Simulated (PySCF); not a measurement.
## Electronic structure of C2H6Cl4In2O2 in real space

The calculation's input:

```
{"job": {"kind": "uv", "xc": "PBE0", "basis": "def2-SVPD", "ip": true, "nstates": 10}, "charge": 0, "multiplicity": 1}
In    -1.591403    -0.564086    -0.018987
Cl    -2.553975     0.486843     1.824549
Cl    -2.850777    -1.961207    -1.379981
O      0.361602    -1.274441     0.433047
C      0.765142    -1.965156     1.601049
In     1.561596     0.152696    -0.584271
Cl     2.419260     1.687834     0.944965
Cl     2.684581    -0.829929    -2.361016
O     -0.388158     0.820177    -1.099308
C     -0.705454     2.196726    -1.223107
H      0.069428    -2.792019     1.811430
H      1.765372    -2.401898     1.449461
H      0.799211    -1.295280     2.476250
H      0.057284     2.701642    -1.836399
H     -1.675463     2.310618    -1.731125
H     -0.752585     2.693550    -0.240146
```

Run with:

```sh
OMP_NUM_THREADS=1 python probes_run.py task.json out
```

Geometry: PBE0-D3(BJ)/def2-SVP; core potentials replace the inner electrons of In.

Method: PBE0/def2-SVPD, SCF density, gas phase, scalar-relativistic core potentials on the heavy atoms (PySCF).

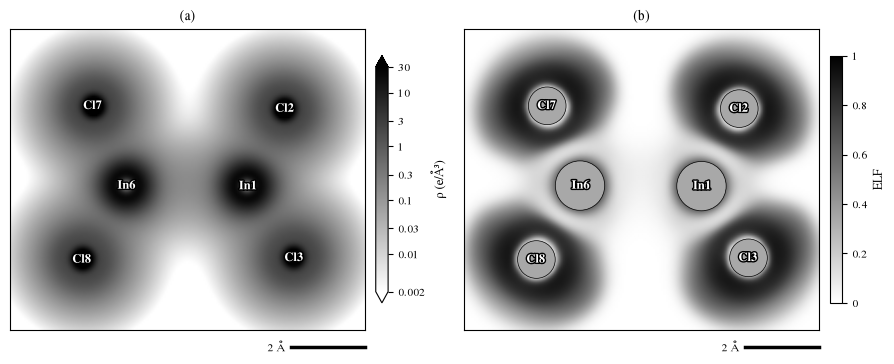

Figure 1. (a) electron density; (b) electron localisation function on the plane of atoms Cl7, In6 and Cl8. Grey discs cover the atomic cores in the ELF map.

**Read the bonding off the picture.**

The plane passes through In and Cl nuclei.
In–Cl (2.32 Å): the density is about 0.55 e/Å³ at the midpoint; the ELF peaks at about 0.80 in the valence shell of Cl, 0.8 Å from its nucleus, and drops to about 0.15 between the two atoms.
The ELF also peaks beside Cl8, Cl3, Cl2 and Cl7, away from the bonds: lone-pair regions.

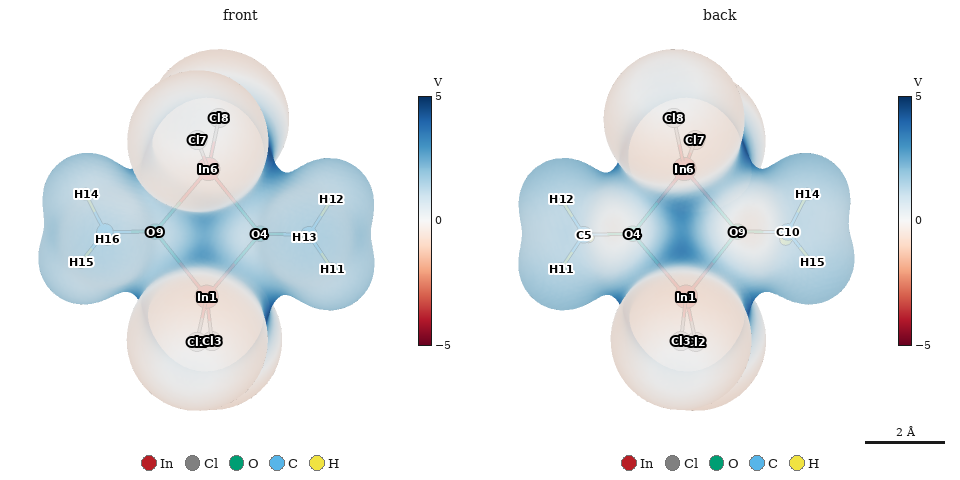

Figure 2. The molecular electrostatic potential painted on the density surface at 0.004 e/bohr³, seen from the front and from behind; the colour scale runs from red (negative) to blue (positive).

**Where is the surface potential most negative and most positive?**

The most negative region (about −0.6 V) lies over Cl2 and Cl3, the most positive (about +4.2 V) over In1 and In6. Cl7 shows a σ-hole: about +0.2 V at the tip opposite its bond, against about −0.3 V on its flanks. Cl8 shows a σ-hole: about +0.2 V at the tip opposite its bond, against about −0.4 V on its flanks.

The TDDFT PBE0/def2-SVPD run behind this (16 atoms in its input) needed 15 min of wall time on one thread of Arm Neoverse V1, with a peak memory of 1.6 GiB. The host was shared with other jobs, which can slow a run.
